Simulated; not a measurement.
# Molecular dynamics of GaH5S (part 1 of 5)

The run: molecular dynamics of GaH5S. Method and program: RKS PBE0/def2-SVP.

It belongs to a series of runs on one base structure; here: dynamics from the highest image of the converged band. Figures and captions count atoms from 1; the log counts them from 0 in places.

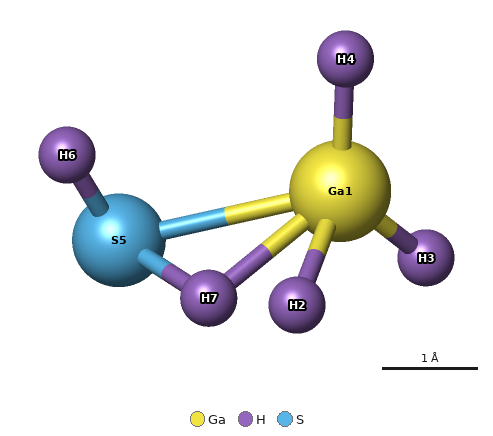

Figure 1. The starting structure (ball-and-stick view, seen at a tilt; atoms are numbered from 1 in the order of the input). Sticks mark near contacts.

Input:
```yaml
crystal:
  periodic: [false, false, false]
  atoms:
    - { symbol: Ga, position_ang: [0.098501, -0.238108, -0.108554] }
    - { symbol: H, position_ang: [-0.113769, -0.079218, 1.607736] }
    - { symbol: H, position_ang: [1.548063, 0.22009, -0.437] }
    - { symbol: H, position_ang: [-1.274738, -0.025024, -0.809737] }
    - { symbol: S, position_ang: [0.27329, -2.570196, 0.679748] }
    - { symbol: H, position_ang: [-1.057385, -2.802336, 0.632457] }
    - { symbol: H, position_ang: [0.026635, -1.170107, 1.519149] }
basis:
  gaussian: { orbitals: def2-SVP }
hamiltonian:
  xc: pbe0
md:
  timestep: 0.5
  n_steps: 200
  ensemble: nve
  temperature: 100.0
  initial_velocities: maxwell_boltzmann
  seed: 11838
```

Launch command:
```bash
dft run input.yaml --threads 1 --pin off --max-ram 2048MiB --backend cpu --events-out ev --progress --plain --runs-dir out
```

What the program printed:
```
Engine: dft, aarch64-unknown-linux-gnu
Functional definition: PBE0
  parameter a = 0.25
  parameter kappa = 0.804
  parameter beta = 0.06672455060314922
  exchange = (1 - a)*pbe_x(kappa = kappa, mu = beta*pi^2/3) + a*exact_x
  correlation = pbe_c(beta = beta)
788 factors; integrals over basis functions are off by at most 3.7e-4 eV
mean field evaluation 1: about -63272.0918 eV, gradient 2.0e1 eV
mean field evaluation 2: about -63272.1105 eV, gradient 2.3e1 eV
mean field evaluation 4: about -63272.7017 eV, gradient 4.3e-1 eV
mean field evaluation 8: about -63272.6997 eV, gradient 9.1e-3 eV
mean field -63272.69971529 eV, -2325.2288267605 hartree, gradient 4.3e-5 eV, S^2 0.000000; 0 other end points of the search recorded, 0 dependent functions left out
the calculation of the forces begins
reference -63272.69974220 eV, -2325.2288277497 hartree; 26, 26 occupied and 49, 49 virtual orbitals, 788 factors
md step     0: t =     0.00 fs  T =   100.0 K  F+E_penalty+E_count = -63272.69971529 eV  E_kin = 0.064630 eV  conserved = -63272.63508529 eV  (22 SCF iters)
these checks for a lower state are left out or cut short: starts, cluster_reference, orbital_swaps, neighbouring_geometries, increment
788 factors; integrals over basis functions are off by at most 3.6e-4 eV
mean field evaluation 16: about -63272.6985 eV, gradient 2.8e-2 eV
mean field -63272.69852861 eV, -2325.2287831510 hartree, gradient 5.3e-5 eV, S^2 0.000000; 0 other end points of the search recorded, 0 dependent functions left out
the calculation of the forces begins
reference -63272.69855553 eV, -2325.2287841403 hartree; 26, 26 occupied and 49, 49 virtual orbitals, 788 factors
md step     1: t =     0.50 fs  T =    98.2 K  F+E_penalty+E_count = -63272.69852861 eV  E_kin = 0.063455 eV  conserved = -63272.63507380 eV  (24 SCF iters)
[... from here on the SCF iterations and repeated set-up lines of each step are left out, up to the last step ...]
md step     2: t =     1.00 fs  T =    93.8 K  F+E_penalty+E_count = -63272.69565518 eV  E_kin = 0.060606 eV  conserved = -63272.63504895 eV  (23 SCF iters)
md step     3: t =     1.50 fs  T =    87.4 K  F+E_penalty+E_count = -63272.69147435 eV  E_kin = 0.056460 eV  conserved = -63272.63501479 eV  (24 SCF iters)
md step     4: t =     2.00 fs  T =    79.7 K  F+E_penalty+E_count = -63272.68651507 eV  E_kin = 0.051538 eV  conserved = -63272.63497689 eV  (24 SCF iters)
md step     5: t =     2.50 fs  T =    71.8 K  F+E_penalty+E_count = -63272.68136470 eV  E_kin = 0.046423 eV  conserved = -63272.63494179 eV  (24 SCF iters)
md step     6: t =     3.00 fs  T =    64.5 K  F+E_penalty+E_count = -63272.67657007 eV  E_kin = 0.041656 eV  conserved = -63272.63491456 eV  (22 SCF iters)
md step     7: t =     3.50 fs  T =    58.3 K  F+E_penalty+E_count = -63272.67255692 eV  E_kin = 0.037659 eV  conserved = -63272.63489809 eV  (22 SCF iters)
md step     8: t =     4.00 fs  T =    53.7 K  F+E_penalty+E_count = -63272.66958436 eV  E_kin = 0.034692 eV  conserved = -63272.63489239 eV  (22 SCF iters)
md step     9: t =     4.50 fs  T =    50.8 K  F+E_penalty+E_count = -63272.66774303 eV  E_kin = 0.032848 eV  conserved = -63272.63489521 eV  (22 SCF iters)
md step    10: t =     5.00 fs  T =    49.6 K  F+E_penalty+E_count = -63272.66699024 eV  E_kin = 0.032088 eV  conserved = -63272.63490252 eV  (22 SCF iters)
md step    11: t =     5.50 fs  T =    50.0 K  F+E_penalty+E_count = -63272.66720862 eV  E_kin = 0.032298 eV  conserved = -63272.63491095 eV  (22 SCF iters)
md step    12: t =     6.00 fs  T =    51.6 K  F+E_penalty+E_count = -63272.66826426 eV  E_kin = 0.033347 eV  conserved = -63272.63491733 eV  (22 SCF iters)
md step    13: t =     6.50 fs  T =    54.4 K  F+E_penalty+E_count = -63272.67005373 eV  E_kin = 0.035133 eV  conserved = -63272.63492061 eV  (24 SCF iters)
md step    14: t =     7.00 fs  T =    58.2 K  F+E_penalty+E_count = -63272.67252578 eV  E_kin = 0.037605 eV  conserved = -63272.63492074 eV  (24 SCF iters)
md step    15: t =     7.50 fs  T =    63.1 K  F+E_penalty+E_count = -63272.67568215 eV  E_kin = 0.040763 eV  conserved = -63272.63491891 eV  (24 SCF iters)
md step    16: t =     8.00 fs  T =    69.1 K  F+E_penalty+E_count = -63272.67956022 eV  E_kin = 0.044643 eV  conserved = -63272.63491684 eV  (24 SCF iters)
md step    17: t =     8.50 fs  T =    76.3 K  F+E_penalty+E_count = -63272.68420664 eV  E_kin = 0.049290 eV  conserved = -63272.63491627 eV  (24 SCF iters)
md step    18: t =     9.00 fs  T =    84.7 K  F+E_penalty+E_count = -63272.68964982 eV  E_kin = 0.054731 eV  conserved = -63272.63491918 eV  (24 SCF iters)
md step    19: t =     9.50 fs  T =    94.3 K  F+E_penalty+E_count = -63272.69587410 eV  E_kin = 0.060947 eV  conserved = -63272.63492693 eV  (24 SCF iters)
md step    20: t =    10.00 fs  T =   105.0 K  F+E_penalty+E_count = -63272.70280032 eV  E_kin = 0.067860 eV  conserved = -63272.63494016 eV  (24 SCF iters)
md step    21: t =    10.50 fs  T =   116.5 K  F+E_penalty+E_count = -63272.71027408 eV  E_kin = 0.075314 eV  conserved = -63272.63495981 eV  (23 SCF iters)
md step    22: t =    11.00 fs  T =   128.5 K  F+E_penalty+E_count = -63272.71805955 eV  E_kin = 0.083073 eV  conserved = -63272.63498622 eV  (23 SCF iters)
md step    23: t =    11.50 fs  T =   140.5 K  F+E_penalty+E_count = -63272.72584205 eV  E_kin = 0.090824 eV  conserved = -63272.63501807 eV  (23 SCF iters)
md step    24: t =    12.00 fs  T =   151.9 K  F+E_penalty+E_count = -63272.73324612 eV  E_kin = 0.098192 eV  conserved = -63272.63505409 eV  (23 SCF iters)
md step    25: t =    12.50 fs  T =   162.1 K  F+E_penalty+E_count = -63272.73986788 eV  E_kin = 0.104777 eV  conserved = -63272.63509058 eV  (23 SCF iters)
md step    26: t =    13.00 fs  T =   170.5 K  F+E_penalty+E_count = -63272.74533504 eV  E_kin = 0.110213 eV  conserved = -63272.63512160 eV  (23 SCF iters)
md step    27: t =    13.50 fs  T =   176.8 K  F+E_penalty+E_count = -63272.74939756 eV  E_kin = 0.114259 eV  conserved = -63272.63513875 eV  (23 SCF iters)
md step    28: t =    14.00 fs  T =   180.9 K  F+E_penalty+E_count = -63272.75204871 eV  E_kin = 0.116916 eV  conserved = -63272.63513241 eV  (23 SCF iters)
md step    29: t =    14.50 fs  T =   183.4 K  F+E_penalty+E_count = -63272.75365808 eV  E_kin = 0.118564 eV  conserved = -63272.63509441 eV  (22 SCF iters)
md step    30: t =    15.00 fs  T =   185.8 K  F+E_penalty+E_count = -63272.75507319 eV  E_kin = 0.120051 eV  conserved = -63272.63502259 eV  (23 SCF iters)
md step    31: t =    15.50 fs  T =   189.8 K  F+E_penalty+E_count = -63272.75762182 eV  E_kin = 0.122695 eV  conserved = -63272.63492677 eV  (22 SCF iters)
md step    32: t =    16.00 fs  T =   198.2 K  F+E_penalty+E_count = -63272.76294044 eV  E_kin = 0.128110 eV  conserved = -63272.63483022 eV  (23 SCF iters)
md step    33: t =    16.50 fs  T =   213.3 K  F+E_penalty+E_count = -63272.77260587 eV  E_kin = 0.137842 eV  conserved = -63272.63476424 eV  (23 SCF iters)
md step    34: t =    17.00 fs  T =   236.6 K  F+E_penalty+E_count = -63272.78765010 eV  E_kin = 0.152890 eV  conserved = -63272.63476030 eV  (23 SCF iters)
md step    35: t =    17.50 fs  T =   268.1 K  F+E_penalty+E_count = -63272.80812152 eV  E_kin = 0.173292 eV  conserved = -63272.63482945 eV  (22 SCF iters)
md step    36: t =    18.00 fs  T =   306.3 K  F+E_penalty+E_count = -63272.83292341 eV  E_kin = 0.197964 eV  conserved = -63272.63495904 eV  (23 SCF iters)
md step    37: t =    18.50 fs  T =   348.0 K  F+E_penalty+E_count = -63272.86002684 eV  E_kin = 0.224913 eV  conserved = -63272.63511434 eV  (22 SCF iters)
md step    38: t =    19.00 fs  T =   389.5 K  F+E_penalty+E_count = -63272.88700540 eV  E_kin = 0.251752 eV  conserved = -63272.63525330 eV  (23 SCF iters)
md step    39: t =    19.50 fs  T =   427.6 K  F+E_penalty+E_count = -63272.91167896 eV  E_kin = 0.276336 eV  conserved = -63272.63534308 eV  (23 SCF iters)
md step    40: t =    20.00 fs  T =   459.9 K  F+E_penalty+E_count = -63272.93262753 eV  E_kin = 0.297259 eV  conserved = -63272.63536855 eV  (23 SCF iters)
md step    41: t =    20.50 fs  T =   486.0 K  F+E_penalty+E_count = -63272.94943316 eV  E_kin = 0.314100 eV  conserved = -63272.63533343 eV  (23 SCF iters)
md step    42: t =    21.00 fs  T =   506.5 K  F+E_penalty+E_count = -63272.96263410 eV  E_kin = 0.327380 eV  conserved = -63272.63525415 eV  (23 SCF iters)
md step    43: t =    21.50 fs  T =   523.5 K  F+E_penalty+E_count = -63272.97347591 eV  E_kin = 0.338323 eV  conserved = -63272.63515280 eV  (23 SCF iters)
md step    44: t =    22.00 fs  T =   539.3 K  F+E_penalty+E_count = -63272.98357110 eV  E_kin = 0.348521 eV  conserved = -63272.63505044 eV  (23 SCF iters)
md step    45: t =    22.50 fs  T =   556.4 K  F+E_penalty+E_count = -63272.99456367 eV  E_kin = 0.359600 eV  conserved = -63272.63496414 eV  (23 SCF iters)
md step    46: t =    23.00 fs  T =   577.0 K  F+E_penalty+E_count = -63273.00785140 eV  E_kin = 0.372945 eV  conserved = -63272.63490643 eV  (23 SCF iters)
md step    47: t =    23.50 fs  T =   602.7 K  F+E_penalty+E_count = -63273.02438279 eV  E_kin = 0.389498 eV  conserved = -63272.63488488 eV  (23 SCF iters)
md step    48: t =    24.00 fs  T =   633.8 K  F+E_penalty+E_count = -63273.04452773 eV  E_kin = 0.409624 eV  conserved = -63272.63490355 eV  (23 SCF iters)
md step    49: t =    24.50 fs  T =   670.0 K  F+E_penalty+E_count = -63273.06801025 eV  E_kin = 0.433047 eV  conserved = -63272.63496281 eV  (23 SCF iters)
md step    50: t =    25.00 fs  T =   710.0 K  F+E_penalty+E_count = -63273.09390392 eV  E_kin = 0.458844 eV  conserved = -63272.63505954 eV  (22 SCF iters)
md step    51: t =    25.50 fs  T =   751.2 K  F+E_penalty+E_count = -63273.12069691 eV  E_kin = 0.485515 eV  conserved = -63272.63518175 eV  (23 SCF iters)
md step    52: t =    26.00 fs  T =   790.9 K  F+E_penalty+E_count = -63273.14646610 eV  E_kin = 0.511154 eV  conserved = -63272.63531169 eV  (23 SCF iters)
md step    53: t =    26.50 fs  T =   825.9 K  F+E_penalty+E_count = -63273.16917249 eV  E_kin = 0.533752 eV  conserved = -63272.63542080 eV  (23 SCF iters)
md step    54: t =    27.00 fs  T =   853.5 K  F+E_penalty+E_count = -63273.18710183 eV  E_kin = 0.551627 eV  conserved = -63272.63547461 eV  (23 SCF iters)
md step    55: t =    27.50 fs  T =   872.6 K  F+E_penalty+E_count = -63273.19938931 eV  E_kin = 0.563947 eV  conserved = -63272.63544225 eV  (22 SCF iters)
md step    56: t =    28.00 fs  T =   883.7 K  F+E_penalty+E_count = -63273.20647802 eV  E_kin = 0.571166 eV  conserved = -63272.63531214 eV  (23 SCF iters)
md step    57: t =    28.50 fs  T =   889.9 K  F+E_penalty+E_count = -63273.21026935 eV  E_kin = 0.575160 eV  conserved = -63272.63510920 eV  (23 SCF iters)
md step    58: t =    29.00 fs  T =   895.6 K  F+E_penalty+E_count = -63273.21372959 eV  E_kin = 0.578831 eV  conserved = -63272.63489881 eV  (22 SCF iters)
md step    59: t =    29.50 fs  T =   905.4 K  F+E_penalty+E_count = -63273.21991486 eV  E_kin = 0.585149 eV  conserved = -63272.63476635 eV  (23 SCF iters)
md step    60: t =    30.00 fs  T =   922.1 K  F+E_penalty+E_count = -63273.23072469 eV  E_kin = 0.595948 eV  conserved = -63272.63477682 eV  (21 SCF iters)
md step    61: t =    30.50 fs  T =   945.4 K  F+E_penalty+E_count = -63273.24597074 eV  E_kin = 0.611035 eV  conserved = -63272.63493608 eV  (23 SCF iters)
md step    62: t =    31.00 fs  T =   971.8 K  F+E_penalty+E_count = -63273.26329476 eV  E_kin = 0.628105 eV  conserved = -63272.63518950 eV  (23 SCF iters)
md step    63: t =    31.50 fs  T =   995.7 K  F+E_penalty+E_count = -63273.27899874 eV  E_kin = 0.643553 eV  conserved = -63272.63544603 eV  (22 SCF iters)
md step    64: t =    32.00 fs  T =  1011.5 K  F+E_penalty+E_count = -63273.28937441 eV  E_kin = 0.653748 eV  conserved = -63272.63562600 eV  (22 SCF iters)
md step    65: t =    32.50 fs  T =  1015.3 K  F+E_penalty+E_count = -63273.29188661 eV  E_kin = 0.656197 eV  conserved = -63272.63568939 eV  (23 SCF iters)
md step    66: t =    33.00 fs  T =  1006.0 K  F+E_penalty+E_count = -63273.28578435 eV  E_kin = 0.650146 eV  conserved = -63272.63563815 eV  (22 SCF iters)
md step    67: t =    33.50 fs  T =   985.0 K  F+E_penalty+E_count = -63273.27207831 eV  E_kin = 0.636575 eV  conserved = -63272.63550289 eV  (23 SCF iters)
md step    68: t =    34.00 fs  T =   955.8 K  F+E_penalty+E_count = -63273.25308077 eV  E_kin = 0.617757 eV  conserved = -63272.63532401 eV  (22 SCF iters)
md step    69: t =    34.50 fs  T =   923.2 K  F+E_penalty+E_count = -63273.23177963 eV  E_kin = 0.596640 eV  conserved = -63272.63513941 eV  (23 SCF iters)
md step    70: t =    35.00 fs  T =   891.6 K  F+E_penalty+E_count = -63273.21124222 eV  E_kin = 0.576265 eV  conserved = -63272.63497768 eV  (24 SCF iters)
md step    71: t =    35.50 fs  T =   865.4 K  F+E_penalty+E_count = -63273.19414941 eV  E_kin = 0.559291 eV  conserved = -63272.63485826 eV  (24 SCF iters)
md step    72: t =    36.00 fs  T =   847.4 K  F+E_penalty+E_count = -63273.18247536 eV  E_kin = 0.547683 eV  conserved = -63272.63479245 eV  (24 SCF iters)
md step    73: t =    36.50 fs  T =   839.4 K  F+E_penalty+E_count = -63273.17729690 eV  E_kin = 0.542511 eV  conserved = -63272.63478560 eV  (24 SCF iters)
md step    74: t =    37.00 fs  T =   841.5 K  F+E_penalty+E_count = -63273.17870498 eV  E_kin = 0.543867 eV  conserved = -63272.63483759 eV  (22 SCF iters)
md step    75: t =    37.50 fs  T =   852.3 K  F+E_penalty+E_count = -63273.18580595 eV  E_kin = 0.550863 eV  conserved = -63272.63494342 eV  (23 SCF iters)
md step    76: t =    38.00 fs  T =   869.1 K  F+E_penalty+E_count = -63273.19681128 eV  E_kin = 0.561720 eV  conserved = -63272.63509125 eV  (23 SCF iters)
md step    77: t =    38.50 fs  T =   888.1 K  F+E_penalty+E_count = -63273.20923653 eV  E_kin = 0.573975 eV  conserved = -63272.63526109 eV  (23 SCF iters)
md step    78: t =    39.00 fs  T =   904.9 K  F+E_penalty+E_count = -63273.22023256 eV  E_kin = 0.584810 eV  conserved = -63272.63542265 eV  (23 SCF iters)
md step    79: t =    39.50 fs  T =   915.3 K  F+E_penalty+E_count = -63273.22706657 eV  E_kin = 0.591528 eV  conserved = -63272.63553818 eV  (21 SCF iters)
md step    80: t =    40.00 fs  T =   916.2 K  F+E_penalty+E_count = -63273.22771618 eV  E_kin = 0.592147 eV  conserved = -63272.63556945 eV  (21 SCF iters)
md step    81: t =    40.50 fs  T =   906.7 K  F+E_penalty+E_count = -63273.22145990 eV  E_kin = 0.585968 eV  conserved = -63272.63549141 eV  (21 SCF iters)
md step    82: t =    41.00 fs  T =   888.0 K  F+E_penalty+E_count = -63273.20925060 eV  E_kin = 0.573940 eV  conserved = -63272.63531036 eV  (23 SCF iters)
md step    83: t =    41.50 fs  T =   864.2 K  F+E_penalty+E_count = -63273.19361417 eV  E_kin = 0.558540 eV  conserved = -63272.63507403 eV  (21 SCF iters)
md step    84: t =    42.00 fs  T =   840.3 K  F+E_penalty+E_count = -63273.17792963 eV  E_kin = 0.543067 eV  conserved = -63272.63486288 eV  (22 SCF iters)
md step    85: t =    42.50 fs  T =   820.8 K  F+E_penalty+E_count = -63273.16524199 eV  E_kin = 0.530485 eV  conserved = -63272.63475673 eV  (22 SCF iters)
md step    86: t =    43.00 fs  T =   808.1 K  F+E_penalty+E_count = -63273.15709815 eV  E_kin = 0.522305 eV  conserved = -63272.63479285 eV  (21 SCF iters)
md step    87: t =    43.50 fs  T =   801.6 K  F+E_penalty+E_count = -63273.15299575 eV  E_kin = 0.518049 eV  conserved = -63272.63494638 eV  (23 SCF iters)
md step    88: t =    44.00 fs  T =   797.8 K  F+E_penalty+E_count = -63273.15073459 eV  E_kin = 0.515589 eV  conserved = -63272.63514529 eV  (24 SCF iters)
md step    89: t =    44.50 fs  T =   792.4 K  F+E_penalty+E_count = -63273.14745586 eV  E_kin = 0.512145 eV  conserved = -63272.63531076 eV  (23 SCF iters)
md step    90: t =    45.00 fs  T =   782.0 K  F+E_penalty+E_count = -63273.14080268 eV  E_kin = 0.505411 eV  conserved = -63272.63539130 eV  (23 SCF iters)
md step    91: t =    45.50 fs  T =   764.8 K  F+E_penalty+E_count = -63273.12968874 eV  E_kin = 0.494312 eV  conserved = -63272.63537656 eV  (24 SCF iters)
md step    92: t =    46.00 fs  T =   741.4 K  F+E_penalty+E_count = -63273.11446867 eV  E_kin = 0.479180 eV  conserved = -63272.63528842 eV  (24 SCF iters)
md step    93: t =    46.50 fs  T =   714.0 K  F+E_penalty+E_count = -63273.09662211 eV  E_kin = 0.461459 eV  conserved = -63272.63516306 eV  (24 SCF iters)
md step    94: t =    47.00 fs  T =   685.7 K  F+E_penalty+E_count = -63273.07820677 eV  E_kin = 0.443171 eV  conserved = -63272.63503579 eV  (24 SCF iters)
md step    95: t =    47.50 fs  T =   659.7 K  F+E_penalty+E_count = -63273.06131117 eV  E_kin = 0.426379 eV  conserved = -63272.63493266 eV  (23 SCF iters)
md step    96: t =    48.00 fs  T =   638.7 K  F+E_penalty+E_count = -63273.04763826 eV  E_kin = 0.412770 eV  conserved = -63272.63486871 eV  (24 SCF iters)
md step    97: t =    48.50 fs  T =   624.2 K  F+E_penalty+E_count = -63273.03825712 eV  E_kin = 0.403406 eV  conserved = -63272.63485149 eV  (24 SCF iters)
md step    98: t =    49.00 fs  T =   616.8 K  F+E_penalty+E_count = -63273.03349015 eV  E_kin = 0.398612 eV  conserved = -63272.63487801 eV  (23 SCF iters)
md step    99: t =    49.50 fs  T =   615.8 K  F+E_penalty+E_count = -63273.03291544 eV  E_kin = 0.397969 eV  conserved = -63272.63494642 eV  (23 SCF iters)
md step   100: t =    50.00 fs  T =   619.5 K  F+E_penalty+E_count = -63273.03541635 eV  E_kin = 0.400366 eV  conserved = -63272.63505051 eV  (23 SCF iters)
md step   101: t =    50.50 fs  T =   625.3 K  F+E_penalty+E_count = -63273.03928857 eV  E_kin = 0.404107 eV  conserved = -63272.63518109 eV  (24 SCF iters)
md step   102: t =    51.00 fs  T =   629.9 K  F+E_penalty+E_count = -63273.04240632 eV  E_kin = 0.407084 eV  conserved = -63272.63532263 eV  (23 SCF iters)
md step   103: t =    51.50 fs  T =   629.8 K  F+E_penalty+E_count = -63273.04248863 eV  E_kin = 0.407038 eV  conserved = -63272.63545103 eV  (22 SCF iters)
md step   104: t =    52.00 fs  T =   622.0 K  F+E_penalty+E_count = -63273.03749941 eV  E_kin = 0.401967 eV  conserved = -63272.63553276 eV  (22 SCF iters)
md step   105: t =    52.50 fs  T =   604.4 K  F+E_penalty+E_count = -63273.02617783 eV  E_kin = 0.390647 eV  conserved = -63272.63553082 eV  (22 SCF iters)
md step   106: t =    53.00 fs  T =   577.4 K  F+E_penalty+E_count = -63273.00860055 eV  E_kin = 0.373181 eV  conserved = -63272.63541950 eV  (22 SCF iters)
md step   107: t =    53.50 fs  T =   543.6 K  F+E_penalty+E_count = -63272.98655146 eV  E_kin = 0.351348 eV  conserved = -63272.63520335 eV  (22 SCF iters)
md step   108: t =    54.00 fs  T =   508.2 K  F+E_penalty+E_count = -63272.96340662 eV  E_kin = 0.328473 eV  conserved = -63272.63493331 eV  (22 SCF iters)
md step   109: t =    54.50 fs  T =   477.5 K  F+E_penalty+E_count = -63272.94332825 eV  E_kin = 0.308630 eV  conserved = -63272.63469861 eV  (22 SCF iters)
md step   110: t =    55.00 fs  T =   456.9 K  F+E_penalty+E_count = -63272.92989981 eV  E_kin = 0.295308 eV  conserved = -63272.63459191 eV  (22 SCF iters)
md step   111: t =    55.50 fs  T =   448.8 K  F+E_penalty+E_count = -63272.92473975 eV  E_kin = 0.290080 eV  conserved = -63272.63465941 eV  (22 SCF iters)
```

The PBE0/def2-SVP dynamics run behind this (7 atoms in its input) took 7.5 min (wall time) on one thread of Arm Neoverse V1, with a peak memory of 0.17 GiB. The host was shared with other jobs. The program was a development build.
